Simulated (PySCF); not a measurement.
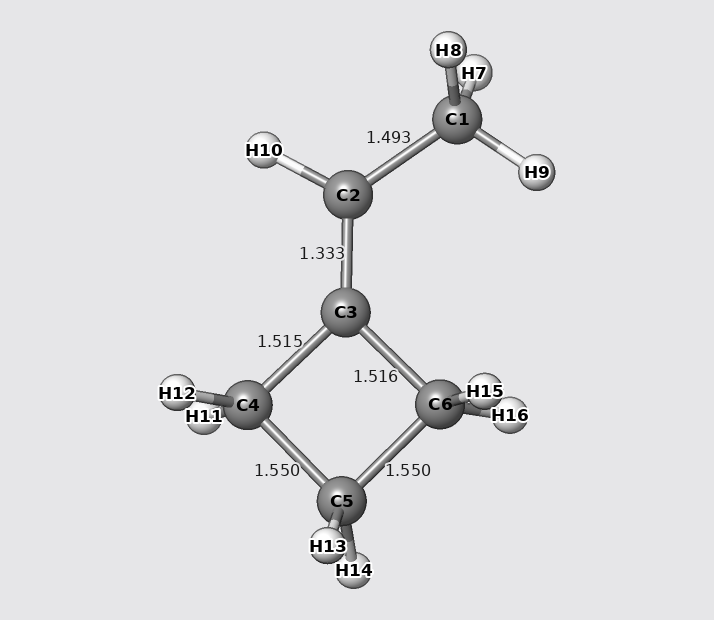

The numbers beside the sticks are distances in Å. Sticks don't show bond order. Computed geometry: PBE0-D3(BJ)/def2-SVP optimisation. No frequency run is at hand to confirm it as a minimum.

Which of the marked bonds are single, double, triple or aromatic?

C1–C2 single; C2–C3 double; C3–C4 single; C3–C6 single; C4–C5 single; C5–C6 single.

Give the structure as SMILES.

CC=C1CCC1

Time and hardware: the PBE0-D3(BJ)/def2-SVP geometry optimisation behind this (16 atoms in its input) took 33 s (wall time) on one thread (processor not recorded).
